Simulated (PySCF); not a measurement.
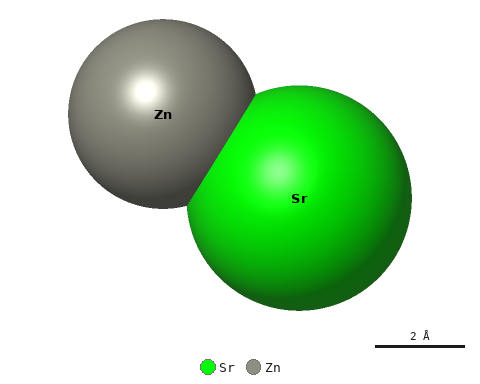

A diatomic species, drawn at its B97-3/3-21G (UKS) bond length. Charge +1, doublet. Singly occupied orbitals: σ↑. Program: PySCF 2.14.0; non-relativistic.

Give the equilibrium distance, the harmonic wavenumber and the dissociation energy to ground-configuration atoms with B97-3/3-21G (UKS); HF/3-21G (UHF); PBE0/3-21G (UKS); r2SCAN0/3-21G (UKS).

The species is SrZn⁺.

| level | r_e (Å) | ω_e (cm⁻¹) | D_e (eV) |
| --- | --- | --- | --- |
| B97-3/3-21G (UKS) | 3.629 | 85 | 0.54 |
| HF/3-21G (UHF) | 3.920 | 64 | 0.26 |
| PBE0/3-21G (UKS) | 3.622 | 86 | 0.51 |
| r2SCAN0/3-21G (UKS) | 3.649 | 84 | 0.50 |
